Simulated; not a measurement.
# Na on Ta(110): change of the work function

How does Na on the hollow site change the work function of Ta(110) as the layer fills?

Main program and level: unnamed code; plane-wave DFT, PBE, built-in PAW.

### 1. Set-up

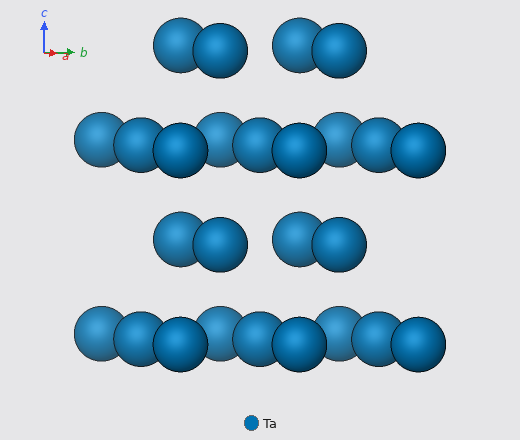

The cell as given, from the side, with the c axis up (tantalum blue). 2×2×1 cells are drawn. Some periodic images of atoms are drawn too.

The cell holds 4 atoms: 4 Ta. Its edges and angles: a = 2.867 Å, b = 2.867 Å, c = 25.022 Å, α = 90.0°, β = 90.0°, γ = 70.5°. Vacuum lies along c.

### 2. The clean slab

The bare slab comes first, as the zero from which every change is counted. The two lowest layers are held at bulk places and the upper ones relax. The dipole correction removes the false field that a one-sided slab makes across the periodic vacuum, so each face gets a flat vacuum level of its own.

input.yaml

```yaml
crystal:
  lattice:
    - [2.3405234457, -1.655, 0.0]
    - [2.3405234457, 1.655, 0.0]
    - [0.0, 0.0, 25.0215703372]
  atoms:
    - { symbol: Ta, position: [0.0, 0.0, 0.3596896549] }
    - { symbol: Ta, position: [0.5, 0.5, 0.453229885] }
    - { symbol: Ta, position: [0.0, 0.0, 0.546770115] }
    - { symbol: Ta, position: [0.5, 0.5, 0.6403103451] }
kpoints:
  mp_grid: { grid: [12, 12, 1] }
hamiltonian:
  xc: pbe
scf:
  occupations: { method: fermi_dirac, width: 0.1 }
  convergence: { dr2_threshold: 1.0e-08 }
efield:
  axis: 3
  dipole_correction: true
  ramp_position: 0.97
  ramp_width: 0.06
relax:
  f_tol: 0.02
  max_steps: 60
  constraints: [{ sites: [0, 1] }]
output:
  write_potential: true
  write_density: true
  volumetric_format: npy
```

The run is started by

```console
$ dft run input.yaml --threads 4 --pin off --max-ram 16384MiB --backend cpu --events-out ev --progress --plain --runs-dir out
```

Numbers of over 12 decimals in the logs are rounded to 6 here.

What it wrote:

```text
Engine: dft, aarch64-unknown-linux-gnu
Pseudopotentials: kind: paw
Pseudopotential: Ta, paw, valence charge 13, recommended cutoff 420 eV (normal), Ta.paw
Functional definition: PBE
  parameter kappa = 0.804
  parameter beta = 0.066725
  exchange = pbe_x(kappa = kappa, mu = beta*pi^2/3)
  correlation = pbe_c(beta = beta)
Crystal: 4 atoms, lattice volume = 193.845 Å³
Basis set: ecut = 420 eV, 3793 PW (Γ), exchange–correlation on 40×40×360 points (8 copies of the dense FFT grid, shifted against one another)
Bands: 32, of which v1, the nominal top of the filled ones, is band 26 counted from 1 (25 counted from 0)
Symmetry: 4 space group operations
k-points: 43 of 144
Non-local potential: Ta, projectors of the file, l = 0: 3, l = 1: 2, l = 2: 2, l = 3: 1
PAW form: soft (Blöchl's): semilocal exchange-correlation on the pseudo side does not see the compensation charge
PAW one-centre angular grid: Ta, 590 points (default); XC on 64 Gauss nodes
Initial density: superposition of atomic densities (neutral atoms: chi_scale 0, normalization atom), corrected by the library's trained network
Initial wavefunctions: pseudopotential atomic-orbital guess
Functional: x = pbe(κ = 0.804, μ = 0.219515), c = pbe(β = 0.066725)
SCF iter   1: F=—  HF=-39726.805781 eV  |F-HF|=—  |Δ(HF+E_count)|=         —  Δρ=5.76e-3  dr2=1.31e0  ethr=1.77e-3  p=0.000 e·Å  D=2.87e-15 V/Å  ΔV_dip=-0.00 eV  dr2_dipole=3.97e-7  V_vac-E_F(+/−)=4.99/4.99 eV  ⟨swp⟩=7.2  Hψ=6700  notcnv=0
efield: sawtooth ramp at fractional position 0.9700 (set: `efield.ramp_position`, or a place that a band, a saddle search or an elastic batch's reference lends), width 0.0600; the density the first Hamiltonian is built on has a dipole p = 0.000 e·Å; the dipole correction subtracts the counter field D = 2.87e-15 V/Å, which shifts the + side's vacuum level by -0.00 eV against the − side's; the planar-averaged density in the ramp window peaks in size at 1.7e-5 e/Å³
preconditioner: auto → LDOS  [metal: Δε(μ)=0.027 eV  Ē_g=3.845 eV  σ=0.100 eV  W_gap=0.07  n_scr=16 (ndim 8)  ℏωp=11.9 eV  f_vac=0.544  D(μ)=5.69/eV (n_scr^D=18)  β→1.0]
SCF iter   2: F=—  HF=-39726.762829 eV  |F-HF|=—  |Δ(HF+E_count)|=   4.30e-2  Δρ=1.63e-3  dr2=8.36e-3  ethr=1.77e-3  p=0.000 e·Å  D=1.67e-5 V/Å  ΔV_dip=-0.00 eV  dr2_dipole=3.15e-7  V_vac-E_F(+/−)=4.81/4.81 eV  ⟨swp⟩=1.4  Hψ=1741  notcnv=0
SCF iter   3: F=—  HF=-39726.763830 eV  |F-HF|=—  |Δ(HF+E_count)|=   1.00e-3  Δρ=5.10e-4  dr2=2.77e-3  ethr=1.61e-5  p=0.000 e·Å  D=3.06e-6 V/Å  ΔV_dip=-0.00 eV  dr2_dipole=3.35e-9  V_vac-E_F(+/−)=4.83/4.83 eV  ⟨swp⟩=2.9  Hψ=2823  notcnv=0
SCF iter   4: F=—  HF=-39726.763797 eV  |F-HF|=—  |Δ(HF+E_count)|=   3.32e-5  Δρ=1.73e-4  dr2=1.10e-4  ethr=5.34e-6  p=0.000 e·Å  D=2.16e-6 V/Å  ΔV_dip=-0.00 eV  dr2_dipole=4.75e-12  V_vac-E_F(+/−)=4.82/4.82 eV  ⟨swp⟩=2.3  Hψ=2226  notcnv=0
SCF iter   5: F=—  HF=-39726.763802 eV  |F-HF|=—  |Δ(HF+E_count)|=   5.00e-6  Δρ=5.33e-5  dr2=4.45e-6  ethr=2.12e-7  p=0.000 e·Å  D=1.34e-6 V/Å  ΔV_dip=-0.00 eV  dr2_dipole=4.23e-11  V_vac-E_F(+/−)=4.81/4.81 eV  ⟨swp⟩=2.5  Hψ=2216  notcnv=0
SCF iter   6: F=—  HF=-39726.763676 eV  |F-HF|=—  |Δ(HF+E_count)|=   1.25e-4  Δρ=2.05e-5  dr2=1.62e-6  ethr=8.57e-9  p=0.000 e·Å  D=6.97e-7 V/Å  ΔV_dip=-0.00 eV  dr2_dipole=2.92e-13  V_vac-E_F(+/−)=4.81/4.81 eV  ⟨swp⟩=2.7  Hψ=2519  notcnv=0
SCF iter   7: F=—  HF=-39726.763677 eV  |F-HF|=—  |Δ(HF+E_count)|=   4.16e-7  Δρ=5.04e-6  dr2=4.42e-8  ethr=3.12e-9  p=0.000 e·Å  D=3.02e-7 V/Å  ΔV_dip=-0.00 eV  dr2_dipole=1.73e-12  V_vac-E_F(+/−)=4.81/4.81 eV  ⟨swp⟩=2.7  Hψ=2586  notcnv=0
SCF iter   8: F=-39726.763677 eV  HF=-39726.763677 eV  |F-HF|=1.95e-8  |Δ(HF+E_count)|=   7.49e-8  Δρ=1.58e-6  dr2=3.85e-9  ethr=1.92e-11  p=0.000 e·Å  D=1.31e-7 V/Å  ΔV_dip=-0.00 eV  dr2_dipole=1.82e-13  V_vac-E_F(+/−)=4.81/4.81 eV  ⟨swp⟩=10.9  Hψ=10415  notcnv=0
SCF 1 converged in 8 iterations: F = -39726.763677 eV  dr2 = 3.85e-9
  greatest PAW one-centre occupation: 0.999 electrons in one spin orbital (limit 2), on the Ta atom at site 0 (counted from 0), in its partial waves of l = 0
relax step   1: F+E_penalty+E_count = -39726.76367691 eV  Δ(F+E_penalty+E_count) = +0.000e0 eV  max|allowed force component| = 4.148e-1 eV/Å  Δτ_max = 0.0000 Å  (8 SCF iters, accepted)
Initial density: handed on by an earlier stage of this run
Initial wavefunctions: those handed on with the density
iter 1 solved again at ethr=2.39e-3 eV; its pass at ethr=3.10e-3 eV (dr2=1.24e0 eV) is discarded
SCF iter   1: F=—  HF=-39726.839725 eV  |F-HF|=—  |Δ(HF+E_count)|=         —  Δρ=9.90e-3  dr2=1.15e0  ethr=2.39e-3  p=0.000 e·Å  D=1.07e-6 V/Å  ΔV_dip=-0.00 eV  dr2_dipole=5.18e-3  V_vac-E_F(+/−)=4.85/4.85 eV  ⟨swp⟩=1.1  Hψ=5524  notcnv=0
efield: sawtooth ramp at fractional position 0.9700 (set: `efield.ramp_position`, or a place that a band, a saddle search or an elastic batch's reference lends), width 0.0600; the density the first Hamiltonian is built on has a dipole p = 0.000 e·Å; the dipole correction subtracts the counter field D = 1.07e-6 V/Å, which shifts the + side's vacuum level by -0.00 eV against the − side's; the planar-averaged density in the ramp window peaks in size at 9.3e-6 e/Å³
preconditioner: auto → LDOS  [metal: Δε(μ)=0.002 eV  Ē_g=3.957 eV  σ=0.100 eV  W_gap=0.00  n_scr=16 (ndim 8)  ℏωp=11.9 eV  f_vac=0.555  D(μ)=5.52/eV (n_scr^D=18)  β→1.0]
SCF iter   2: F=—  HF=-39726.769057 eV  |F-HF|=—  |Δ(HF+E_count)|=   7.07e-2  Δρ=5.59e-3  dr2=2.66e-1  ethr=2.21e-3  p=0.012 e·Å  D=1.12e-2 V/Å  ΔV_dip=-0.28 eV  dr2_dipole=6.71e-3  V_vac-E_F(+/−)=4.53/4.81 eV  ⟨swp⟩=3.0  Hψ=2184  notcnv=0
SCF iter   3: F=—  HF=-39726.745759 eV  |F-HF|=—  |Δ(HF+E_count)|=   2.33e-2  Δρ=1.82e-3  dr2=2.99e-2  ethr=5.11e-4  p=0.006 e·Å  D=5.53e-3 V/Å  ΔV_dip=-0.14 eV  dr2_dipole=1.11e-3  V_vac-E_F(+/−)=4.69/4.83 eV  ⟨swp⟩=3.1  Hψ=2953  notcnv=0
SCF iter   4: F=—  HF=-39726.742032 eV  |F-HF|=—  |Δ(HF+E_count)|=   3.73e-3  Δρ=4.37e-4  dr2=8.85e-4  ethr=5.74e-5  p=0.006 e·Å  D=5.97e-3 V/Å  ΔV_dip=-0.15 eV  dr2_dipole=2.49e-5  V_vac-E_F(+/−)=4.67/4.82 eV  ⟨swp⟩=2.3  Hψ=2120  notcnv=0
SCF iter   5: F=—  HF=-39726.742227 eV  |F-HF|=—  |Δ(HF+E_count)|=   1.95e-4  Δρ=1.46e-4  dr2=1.02e-4  ethr=1.70e-6  p=0.006 e·Å  D=5.82e-3 V/Å  ΔV_dip=-0.15 eV  dr2_dipole=1.05e-5  V_vac-E_F(+/−)=4.68/4.82 eV  ⟨swp⟩=2.2  Hψ=2050  notcnv=0
SCF iter   6: F=—  HF=-39726.742256 eV  |F-HF|=—  |Δ(HF+E_count)|=   2.93e-5  Δρ=4.66e-5  dr2=2.46e-5  ethr=1.96e-7  p=0.006 e·Å  D=5.53e-3 V/Å  ΔV_dip=-0.14 eV  dr2_dipole=6.35e-6  V_vac-E_F(+/−)=4.68/4.82 eV  ⟨swp⟩=2.4  Hψ=2107  notcnv=0
SCF iter   7: F=—  HF=-39726.742246 eV  |F-HF|=—  |Δ(HF+E_count)|=   1.02e-5  Δρ=1.66e-5  dr2=2.34e-6  ethr=4.72e-8  p=0.006 e·Å  D=5.42e-3 V/Å  ΔV_dip=-0.14 eV  dr2_dipole=1.74e-8  V_vac-E_F(+/−)=4.69/4.82 eV  ⟨swp⟩=2.3  Hψ=1764  notcnv=0
SCF iter   8: F=—  HF=-39726.742124 eV  |F-HF|=—  |Δ(HF+E_count)|=   1.22e-4  Δρ=4.53e-6  dr2=6.34e-8  ethr=4.51e-9  p=0.006 e·Å  D=5.34e-3 V/Å  ΔV_dip=-0.13 eV  dr2_dipole=2.64e-9  V_vac-E_F(+/−)=4.69/4.82 eV  ⟨swp⟩=2.0  Hψ=1815  notcnv=0
SCF iter   9: F=—  HF=-39726.742124 eV  |F-HF|=—  |Δ(HF+E_count)|=   6.07e-8  Δρ=1.58e-6  dr2=1.93e-8  ethr=1.92e-11  p=0.006 e·Å  D=5.32e-3 V/Å  ΔV_dip=-0.13 eV  dr2_dipole=5.06e-9  V_vac-E_F(+/−)=4.69/4.82 eV  ⟨swp⟩=11.3  Hψ=10973  notcnv=0
SCF iter  10: F=-39726.742124 eV  HF=-39726.742124 eV  |F-HF|=1.79e-9  |Δ(HF+E_count)|=   1.34e-8  Δρ=5.81e-7  dr2=1.34e-9  ethr=1.92e-11  p=0.006 e·Å  D=5.31e-3 V/Å  ΔV_dip=-0.13 eV  dr2_dipole=4.40e-10  V_vac-E_F(+/−)=4.69/4.82 eV  ⟨swp⟩=10.0  Hψ=9405  notcnv=0
SCF 2 converged in 10 iterations: F = -39726.742124 eV  dr2 = 1.34e-9
  greatest PAW one-centre occupation: 1.000 electrons in one spin orbital (limit 2), on the Ta atom at site 3 (counted from 0), in its partial waves of l = 0
relax step   2: F+E_penalty+E_count = -39726.74212442 eV  Δ(F+E_penalty+E_count) = +2.155e-2 eV  max|allowed force component| = 7.793e-1 eV/Å  Δτ_max = 0.1926 Å  (10 SCF iters, rejected (line search))
iter 1 solved again at ethr=8.38e-4 eV; its pass at ethr=3.10e-3 eV (dr2=4.36e-1 eV) is discarded
SCF iter   1: F=—  HF=-39726.815846 eV  |F-HF|=—  |Δ(HF+E_count)|=         —  Δρ=5.63e-3  dr2=4.24e-1  ethr=8.38e-4  p=0.006 e·Å  D=5.31e-3 V/Å  ΔV_dip=-0.13 eV  dr2_dipole=4.73e-3  V_vac-E_F(+/−)=4.67/4.80 eV  ⟨swp⟩=1.2  Hψ=4821  notcnv=0
efield: sawtooth ramp at fractional position 0.9700 (set: `efield.ramp_position`, or a place that a band, a saddle search or an elastic batch's reference lends), width 0.0600; the density the first Hamiltonian is built on has a dipole p = 0.006 e·Å; the dipole correction subtracts the counter field D = 5.31e-3 V/Å, which shifts the + side's vacuum level by -0.13 eV against the − side's; the planar-averaged density in the ramp window peaks in size at 5.6e-6 e/Å³
preconditioner: auto → LDOS  [metal: Δε(μ)=0.011 eV  Ē_g=3.847 eV  σ=0.100 eV  W_gap=0.03  n_scr=16 (ndim 8)  ℏωp=11.9 eV  f_vac=0.548  D(μ)=5.97/eV (n_scr^D=30)  β→1.0]
SCF iter   2: F=—  HF=-39726.790129 eV  |F-HF|=—  |Δ(HF+E_count)|=   2.57e-2  Δρ=3.00e-3  dr2=5.27e-2  ethr=8.15e-4  p=-0.002 e·Å  D=-1.66e-3 V/Å  ΔV_dip=0.04 eV  dr2_dipole=2.68e-3  V_vac-E_F(+/−)=4.86/4.82 eV  ⟨swp⟩=2.7  Hψ=2118  notcnv=0
SCF iter   3: F=—  HF=-39726.784849 eV  |F-HF|=—  |Δ(HF+E_count)|=   5.28e-3  Δρ=1.14e-3  dr2=1.41e-2  ethr=1.01e-4  p=0.002 e·Å  D=2.13e-3 V/Å  ΔV_dip=-0.05 eV  dr2_dipole=1.26e-3  V_vac-E_F(+/−)=4.77/4.82 eV  ⟨swp⟩=2.8  Hψ=2591  notcnv=0
SCF iter   4: F=—  HF=-39726.783334 eV  |F-HF|=—  |Δ(HF+E_count)|=   1.52e-3  Δρ=3.41e-4  dr2=1.45e-3  ethr=2.72e-5  p=0.002 e·Å  D=1.77e-3 V/Å  ΔV_dip=-0.04 eV  dr2_dipole=2.49e-4  V_vac-E_F(+/−)=4.77/4.82 eV  ⟨swp⟩=2.0  Hψ=1772  notcnv=0
SCF iter   5: F=—  HF=-39726.783268 eV  |F-HF|=—  |Δ(HF+E_count)|=   6.56e-5  Δρ=1.01e-4  dr2=7.32e-5  ethr=2.78e-6  p=0.002 e·Å  D=1.73e-3 V/Å  ΔV_dip=-0.04 eV  dr2_dipole=4.36e-6  V_vac-E_F(+/−)=4.77/4.82 eV  ⟨swp⟩=2.1  Hψ=1774  notcnv=0
SCF iter   6: F=—  HF=-39726.783249 eV  |F-HF|=—  |Δ(HF+E_count)|=   1.90e-5  Δρ=2.91e-5  dr2=2.16e-6  ethr=1.41e-7  p=0.002 e·Å  D=1.85e-3 V/Å  ΔV_dip=-0.05 eV  dr2_dipole=9.87e-8  V_vac-E_F(+/−)=4.77/4.82 eV  ⟨swp⟩=2.8  Hψ=2503  notcnv=0
SCF iter   7: F=—  HF=-39726.783127 eV  |F-HF|=—  |Δ(HF+E_count)|=   1.22e-4  Δρ=1.01e-5  dr2=3.48e-7  ethr=4.15e-9  p=0.002 e·Å  D=1.92e-3 V/Å  ΔV_dip=-0.05 eV  dr2_dipole=1.11e-8  V_vac-E_F(+/−)=4.77/4.82 eV  ⟨swp⟩=2.3  Hψ=2301  notcnv=0
SCF iter   8: F=—  HF=-39726.783127 eV  |F-HF|=—  |Δ(HF+E_count)|=   2.34e-7  Δρ=2.98e-6  dr2=4.09e-8  ethr=6.70e-10  p=0.002 e·Å  D=1.98e-3 V/Å  ΔV_dip=-0.05 eV  dr2_dipole=1.09e-10  V_vac-E_F(+/−)=4.77/4.82 eV  ⟨swp⟩=2.3  Hψ=2073  notcnv=0
SCF iter   9: F=-39726.783127 eV  HF=-39726.783127 eV  |F-HF|=3.39e-9  |Δ(HF+E_count)|=   3.83e-8  Δρ=1.03e-6  dr2=5.51e-9  ethr=1.92e-11  p=0.002 e·Å  D=1.99e-3 V/Å  ΔV_dip=-0.05 eV  dr2_dipole=6.10e-10  V_vac-E_F(+/−)=4.77/4.82 eV  ⟨swp⟩=10.8  Hψ=10464  notcnv=0
SCF 3 converged in 9 iterations: F = -39726.783127 eV  dr2 = 5.51e-9
relax step   3: F+E_penalty+E_count = -39726.78312741 eV  Δ(F+E_penalty+E_count) = -1.945e-2 eV  max|allowed force component| = 1.779e-2 eV/Å  Δτ_max = 0.0888 Å  (9 SCF iters, accepted)
NSCF: frozen V_eff on 43 k-points
the band table was solved once a step of the walk had ended and its energy, with any forces and stress, was formed, with the checks that follow a solve (7258 applications of the Hamiltonian). They found nothing against the state; the energy, forces and stress were not computed again (output.eigenvalues in the input reference)
WARN: The output density's exchange-correlation potential varies sharply where the density is thin. Do not read a vacuum level from v_tot or v_xc, or from such a field of the output density. On a cell that repeats whose density bears no net charge and no dipole along the vacuum's axis use v_es (v_loc + v_h of the components); under efield.dipole_correction with no amplitude use v_es + v_field, which holds any externa [...]
SCF converged after 9 iterations
Free energy (F): -39726.783127 eV
Harris-Foulkes:  -39726.783127 eV  (|F-HF|=3.39e-9)
Internal energy: -39726.594280 eV  (E = F + TS)
E sigma→0 (E₀):  -39726.688704 eV
Entropy (-TS):   -0.188848 eV (-47.212 meV/atom)
Fermi energy:    4.106388 eV
Dipole field:    D = 0.002028 V/Å  (p = 0.002172 e·Å, saw-weighted, corrected)
Work function:   Φ+ = 4.7668 eV   Φ− = 4.8176 eV
Levels:          The Fermi level and band energies are counted from a zero that moves with the ramp; work functions are not
--- Per-component energies (eV) ---
  E_band       = -1175.816873
  E_kinetic    = 1457.922004
  E_local      = -55624.545187  (includes V_loc(G=0)·N_el)
  E_nonlocal   = 59.651063
  E_hartree    = 27096.646443
  E_xc         = -870.143284
  E_vxc        = -811.251716  (∫ρ·V_xc dr)
  E_paw        = -33585.914433  (= ΣΔE_a)
  E_vpaw       = -450.895849  (= ΣTr[D̂ρ^β])
  E_aug_tail   = 0.000571  (compensation charges beyond the density's cutoff)
  E_efield     = 0.000002  (sawtooth field / dipole correction)
  E_vefield    = 0.002282  (∫n·V_field dr)
  E_ewald      = 21739.788541
  E_smearing   = -0.188848  (= −TS)
  E_closure    = -0.000000  (closes the sum)
  Σ components = -39726.783127   (vs F -39726.783127, Δ=0.00e0)
--- Forces (eV/Å), atoms counted from 1 ---
  atom   1  Ta     0.00000000     0.00000000     0.43128867
  atom   2  Ta     0.00000000     0.00000000    -0.43322402
  atom   3  Ta     0.00000000     0.00000000    -0.01585177
  atom   4  Ta     0.00000000     0.00000000     0.01778526
  max |Σ_I F_I| component: 1.87e-6 eV/Å
--- Band table (eV; the first three rows and the last of 43) ---
  k-point 0: bands = [... 22 lower, 3.5859, 3.8018, 3.9092, 4.4738, 4.5203, 4.6621, 5.1191, 5.3470, ... 2 higher]
  k-point 1: bands = [... 22 lower, 3.5025, 3.7840, 3.9078, 4.2606, 4.4534, 4.7338, 5.0508, 5.2065, ... 2 higher]
  k-point 2: bands = [... 22 lower, 3.3305, 3.6231, 3.8165, 3.9022, 4.1304, 4.4107, 5.2264, 5.4658, ... 2 higher]
  k-point 42: bands = [... 22 lower, 2.9030, 3.3565, 4.2352, 5.6752, 5.9858, 6.4812, 6.5254, 6.5718, ... 2 higher]
--- Relaxed structure (3 steps of the walk, 2 accepted, 0 SCFs on fresh bases) ---
  F+E_penalty+E_count = -39726.78312741 eV   max|allowed force component| = 1.779e-2 eV/Å
  atoms:
    - { symbol: Ta, position: [0.0, 0.0, 0.3596896549] }
    - { symbol: Ta, position: [0.5, 0.5, 0.453230] }
    - { symbol: Ta, position: [0.0, 0.0, 0.546866] }
    - { symbol: Ta, position: [0.5, 0.5, 0.636762] }
```

The job ended after 19 s (4 threads of Arm Neoverse V1, shared host; peak memory 0.57 GiB; 75 s of CPU time).

Relaxation path:

```csv
step,energy less that of the first step (eV),largest force component (eV/Å)
1,0.0000,0.4148
2,0.0216,0.7793
3,-0.0194,0.0178
```

Relaxation step 2 was tried and not accepted.

The run keeps the 4 symmetry operations that it works with, so distortions that break them were not tested.

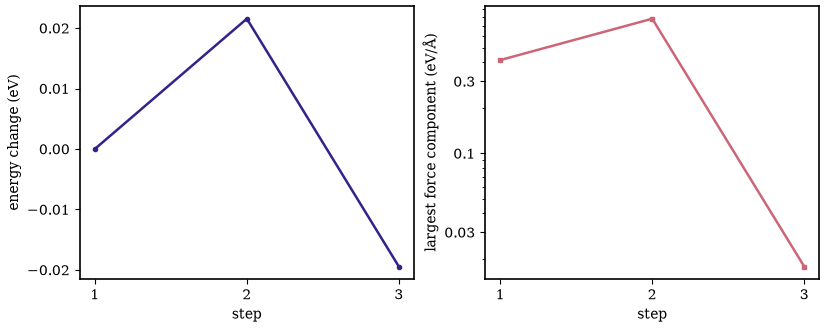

Energy and largest force along the relaxation.

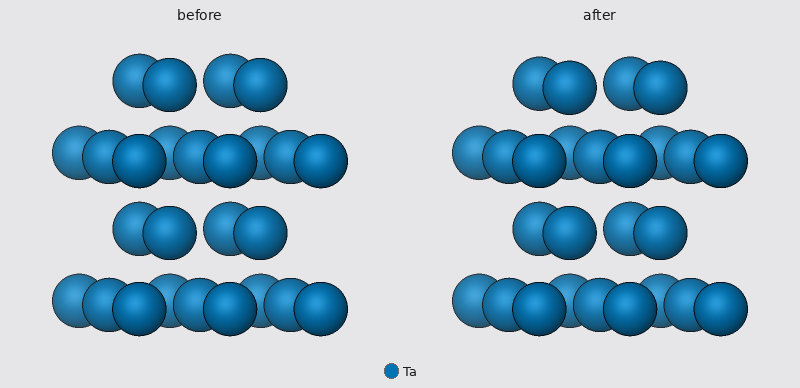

Before and after, at one scale.

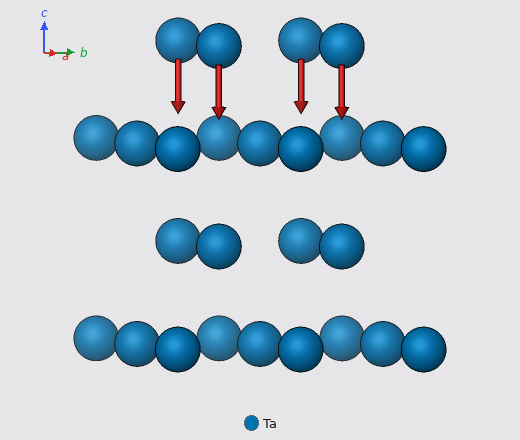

Displacements in the relaxation, exaggerated; the longest in the cell stands for 0.09 Å. 2×2×1 cells are drawn. Some periodic images of atoms are drawn too.

The atoms that moved most (Å):

```csv
atom,dx,dy,dz,length
Ta4,0.000,0.000,-0.089,0.089
```

This step gave:

* energy at zero smearing: -39726.6887 eV
* work function, upper face: 4.767 eV
* work function, lower face: 4.818 eV
* dipole along the normal: 0.002172 e·Å
* step between the vacuum levels: -0.05074 eV

Running mean over 2.341 Å of the planar mean; the ramp of the sawtooth is left out. Electron's electrostatic potential energy less the Fermi level against z:

```csv
z (Å),electron's electrostatic potential energy less the Fermi level (eV)
4,4.82
6,4.62
8,-5.19
10,-10.0
12,-9.96
14,-10.3
16,-10.1
18,3.18
20,4.75
```

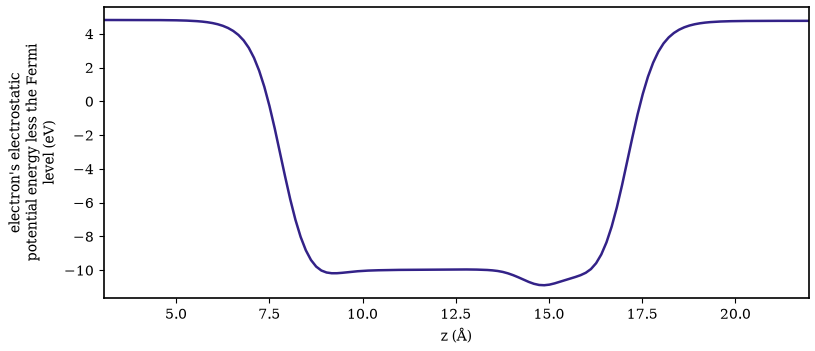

Electron's electrostatic potential energy less the Fermi level against z.

The relaxation took 3 steps and lowered the energy by 0.019 eV; the largest force on the free atoms ends at 0.018 eV/Å.

The work function of the upper face is 4.77 eV.

(Part 1 of 4 ends here.)

[Logs are printed without paths, hosts, clocks, repeated set-up lines and the standing remarks that a program may print on its own settings, such as how far it seeks lower states.]

[Hosts, paths, dates, database ids (printed as entryN), source tags and the programs' standing remarks are cut or masked in the printed files.]

[Maps of the electrostatic potential energy from the program leave out the sawtooth potential of an applied field or a dipole correction, so their vacuum need not be flat; planar profiles and work functions include it.]
